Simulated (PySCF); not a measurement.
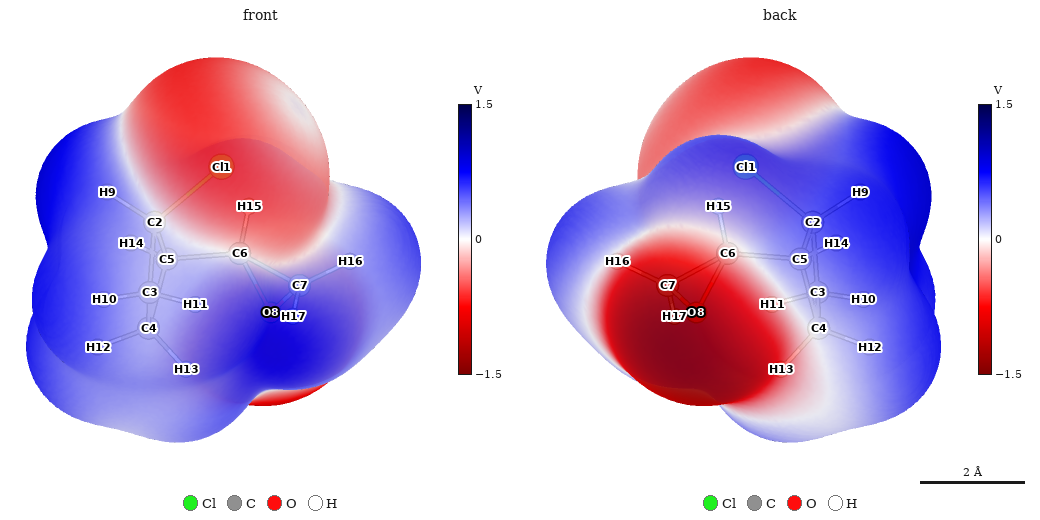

Figure. C6H9ClO. The electrostatic potential painted on the density surface at 0.001 e/bohr³, seen from the front and from behind; red is negative and blue positive.

Geometry: GFN2-xTB.

Computed with CAM-B3LYP/def2-SVPD, SCF density, gas phase in PySCF 2.14.0.

```csv
atom,x (Å),y (Å),z (Å)
Cl,-0.3209,1.4030,2.0092
C,-1.0932,0.8552,0.5064
C,-1.5311,-0.6123,0.4777
C,-0.8008,-0.7843,-0.8644
C,-0.1586,0.6061,-0.6965
C,1.3203,0.6144,-0.3764
C,1.9629,-0.3991,0.4614
O,2.1301,-0.3795,-0.9276
H,-1.8922,1.5657,0.2966
H,-2.6072,-0.7708,0.4649
H,-1.0978,-1.1964,1.2863
H,-1.4730,-0.8327,-1.7171
H,-0.0951,-1.6081,-0.9278
H,-0.3297,1.2906,-1.5302
H,1.7621,1.6096,-0.3761
H,2.8337,-0.1261,1.0465
H,1.3835,-1.2233,0.8572
```

Q: Describe the electrostatic potential map.

A: The most negative region (about −1.3 V, or −30 kcal/mol for a unit charge) lies over O8, the most positive (about +0.9 V, or +21 kcal/mol for a unit charge) over the C and H atoms. O8 is a likely acceptor of a hydrogen bond.

Q: How polar is the molecule by this calculation?

A: Its dipole moment is 1.67 D.

Cost: the TDDFT CAM-B3LYP/def2-SVPD run behind this (17 atoms in its input) took 73 s on one thread of Arm Neoverse V1, with a peak memory of 1 GiB. The host was shared with other jobs.
